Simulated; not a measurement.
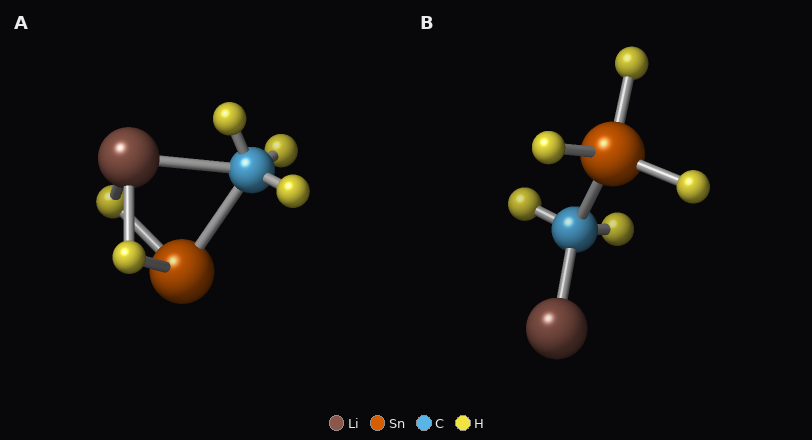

2 stationary structures of one formula. Geometries: PBE0-D4/def2-TZVP. Electronic energies: RHF-CCSD(T) (frozen core)/def2-TZVPP, without zero-point energy. No frequency run is at hand to confirm each as a minimum. Each is one conformer, not always the lowest.

Question: Which structure is the most stable?

Answer: A is lowest (Cs); B lies 1.415 eV above it (Cs).

Of two timed runs behind this (CCSD(T)/def2-TZVPP; inputs of 8 atoms), the shorter took 50 s of wall time and the longer 51 s, on 2 threads of Arm Neoverse V1. The hosts were shared with other jobs. The program was a development build.
